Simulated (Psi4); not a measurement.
# MgH2 (SMILES [H][Mg][H]): UHF-D4/def2-SVP (density fitting)

What is the electrostatic solvation energy at fixed shape (ddCOSMO, cyclohexane) of MgH2 at UHF-D4/def2-SVP (density fitting)? 

Program for the calculation: Psi4 1.11.

5 further runs of the same task are left out: 3 that didn't finish, 2 set aside as unsound or not needed.

## (1) Starting point

MgH2: 3 atoms, total charge 0, spin state singlet. As SMILES, `[H][Mg][H]`. The shape comes from GFN2-xTB, which is rough for such elements, and wasn't checked as a minimum.

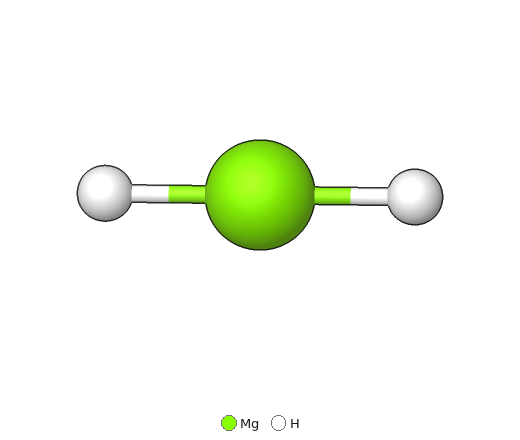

The structure, seen from a chosen angle (magnesium green, hydrogen white).

## (2) The energy at UHF-D4/def2-SVP (density fitting)

h2mg.xyz

```xyz
3
H2Mg
Mg     0.000850     0.000480     0.000960
H     -0.017730    -0.021700     1.630720
H      0.016880     0.021220    -1.631680
```

h2mg_ase.py

```python
import numpy as np
from ase.calculators.psi4 import Psi4
from ase.io import read

atoms = read('h2mg.xyz')
calc = Psi4(atoms=atoms, method='hf-d4', basis='def2-SVP', memory='1600MB', num_threads=1, charge=0, multiplicity=1, label='h2mg', reference='uhf')
atoms.calc = calc

print(f'energy: {atoms.get_potential_energy():.6f} eV')
```

On the command line:

```console
$ python h2mg_ase.py
```

h2mg.dat:

```text
[...]
  Running in c1 symmetry.
[...]
  Nuclear repulsion =    7.946907075330553
[...]
  Multiplicity = 1
[...]
  Nalpha       = 7
  Nbeta        = 7
[...]
    Number of basis functions: 28
[...]
   @DF-UHF iter   1:  -200.65495989399324   -5.10360e-01   2.58275e-03 DIIS/ADIIS
[...]
   @DF-UHF iter   5:  -200.66040293393360   -4.71147e-08   6.46566e-07 DIIS
[...]
   @S^2 Observed:                5.329070518E-15
[...]
    Orbital Energies [Eh]
    ---------------------
    Alpha Occupied:
       1A    -49.021119     2A     -3.770331     3A     -2.290605
       4A     -2.290605     5A     -2.289385     6A     -0.428843
       7A     -0.375663
    Alpha Virtual:
       8A      0.058277     9A      0.058278    10A      0.075819
      11A      0.162020    12A      0.193360    13A      0.257703
      14A      0.257703    15A      0.261142    16A      0.261142
      17A      0.412727    18A      0.412727    19A      0.476589
      20A      0.510956    21A      0.860902    22A      0.990752
      23A      1.769179    24A      1.769180    25A      1.886128
[...]
  @DF-UHF Final Energy:  -200.66040293393360
   => Energetics <=
    Nuclear Repulsion Energy =              7.9469070753305528
    One-Electron Energy =                -296.2730455478890690
    Two-Electron Energy =                  87.6699747573451447
    Total Energy =                       -200.6604029339335966
  UHF NO Occupations:
  HONO-2 :    5  A 2.0000000
  HONO-1 :    6  A 2.0000000
[...]
 Multipole Moments:
 ------------------------------------------------------------------------------------
     Multipole            Electronic (a.u.)      Nuclear  (a.u.)        Total (a.u.)
 ------------------------------------------------------------------------------------
 L = 1.  Multiply by 2.5417464519 to convert [e a0] to [Debye]
 Dipole X            :          0.0047924           -0.0022038            0.0025885
 Dipole Y            :          0.0027098           -0.0012445            0.0014653
 Dipole Z            :          0.0049097           -0.0024890            0.0024206
 Magnitude           :                                                    0.0038350
[...]
```

On the terminal:

```text
energy: -5460.247684 eV
```

It took 2.7 s on 1 thread of Intel Xeon 6975P-C (Granite Rapids), shared host; peak memory 0.2 GiB.

## (3) A single-point energy at UHF-D4/def2-SVP (density fitting, ddCOSMO cyclohexane)

h2mg.json

```json
{
  "schema_name": "qcschema_input",
  "schema_version": 1,
  "molecule": {
    "schema_name": "qcschema_molecule",
    "schema_version": 2,
    "symbols": ["Mg", "H", "H"],
    "geometry": [0.00160627, 0.00090707, 0.00181414, -0.03350484, -0.04100706, 3.08161419, 0.03189858, 0.04009999, -3.08342832],
    "molecular_charge": 0,
    "molecular_multiplicity": 1,
    "fix_symmetry": "c1",
    "fix_com": true,
    "fix_orientation": true
  },
  "driver": "energy",
  "model": {
    "method": "hf-d4",
    "basis": "def2-SVP"
  },
  "keywords": {
    "reference": "uhf",
    "ddx": true,
    "ddx_model": "cosmo",
    "ddx_solvent": "cyclohexane",
    "ddx_radii_set": "uff"
  }
}
```

On the command line:

```console
$ psi4 --qcschema h2mg.json -n 1 --memory 1600MB
```

stdout:

```text
[...]
  Running in c1 symmetry.
[...]
  Nuclear repulsion =    7.946907077446205
[...]
  Multiplicity = 1
[...]
  Nalpha       = 7
  Nbeta        = 7
[...]
    Number of basis functions: 28
[...]
   @DF-UHF iter   1:  -200.67993368858836   -5.36691e-01   2.28706e-03 ADIIS/DIIS
[...]
   @DF-UHF iter   5:  -200.68354091161819   -2.08357e-08   5.49954e-07 DIIS
[...]
   @S^2 Observed:                1.154631946E-14
[...]
    Orbital Energies [Eh]
    ---------------------
    Alpha Occupied:
       1A    -49.007561     2A     -3.752831     3A     -2.273309
       4A     -2.273307     5A     -2.273133     6A     -0.417929
       7A     -0.372400
    Alpha Virtual:
       8A      0.103807     9A      0.104002    10A      0.145202
      11A      0.200963    12A      0.209081    13A      0.270279
      14A      0.270292    15A      0.299767    16A      0.312186
      17A      0.452781    18A      0.452948    19A      0.519648
      20A      0.520788    21A      0.873389    22A      1.003908
      23A      1.777264    24A      1.777273    25A      1.894439
[...]
  @DF-UHF Final Energy:  -200.68354091161819
   => Energetics <=
    Nuclear Repulsion Energy =              7.9469070774462054
    One-Electron Energy =                -296.0328775486925110
    Two-Electron Energy =                  87.4326820784750964
    DD Solvation Energy =                 -0.0260133001252891
    Total Energy =                       -200.6835409116182234
  UHF NO Occupations:
  HONO-2 :    5  A 2.0000000
[...]
 Multipole Moments:
 ------------------------------------------------------------------------------------
     Multipole            Electronic (a.u.)      Nuclear  (a.u.)        Total (a.u.)
 ------------------------------------------------------------------------------------
 L = 1.  Multiply by 2.5417464519 to convert [e a0] to [Debye]
 Dipole X            :         -0.0149900            0.0176690            0.0026790
 Dipole Y            :         -0.0084294            0.0099778            0.0015483
 Dipole Z            :         -0.0169994            0.0199555            0.0029562
 Magnitude           :                                                    0.0042794
[...]
```

The result, in JSON:

```text
{
 "driver": "energy",
 "model": {
  "method": "hf-d4",
  "basis": "def2-SVP"
 },
 "success": true,
 "return_result": -200.6835409116182,
 "properties": {
  "calcinfo_nbasis": 28,
  "calcinfo_nmo": 28,
  "calcinfo_nalpha": 7,
  "calcinfo_nbeta": 7,
  "calcinfo_natom": 3,
  "nuclear_repulsion_energy": 7.946907077446205,
  "return_energy": -200.6835409116182,
  "scf_one_electron_energy": -296.0328775486925,
  "scf_two_electron_energy": 87.4326820784751,
  "scf_dispersion_correction_energy": -0.004239218721709674,
  "scf_dipole_moment": [0.00267902940276276, 0.0015483441883312552, 0.002956173455458122],
  "scf_total_energy": -200.6835409116182,
  "scf_iterations": 5
 }
}
```

It took 2.6 s on 1 thread of Intel Xeon 6975P-C (Granite Rapids), shared host; peak memory 0.2 GiB.

## (4) Summary of results

Level: UHF-D4/def2-SVP (density fitting).

```
                                        quantity          value
                         gas phase: total energy  -200.66040 Eh
                        gas phase: dipole moment         0.01 D
                          gas phase: HOMO energy      -10.22 eV
                          gas phase: LUMO energy        1.59 eV
                        gas phase: HOMO–LUMO gap       11.81 eV
                    gas phase: dispersion energy  -11.13 kJ/mol
              ddCOSMO, cyclohexane: total energy  -200.68354 Eh
             ddCOSMO, cyclohexane: dipole moment         0.01 D
               ddCOSMO, cyclohexane: HOMO energy      -10.13 eV
               ddCOSMO, cyclohexane: LUMO energy        2.82 eV
             ddCOSMO, cyclohexane: HOMO–LUMO gap       12.96 eV
         ddCOSMO, cyclohexane: dispersion energy  -11.13 kJ/mol
ddCOSMO, cyclohexane: solvent term in the energy   -68.3 kJ/mol
energy change from gas to solvent at fixed shape      -0.630 eV
```

**Reading.** The solvent model (ddCOSMO, cyclohexane) lowers the energy by 0.63 eV (−60.7 kJ/mol) at the same shape. It holds the electrostatic part alone, without cavity or dispersion terms.
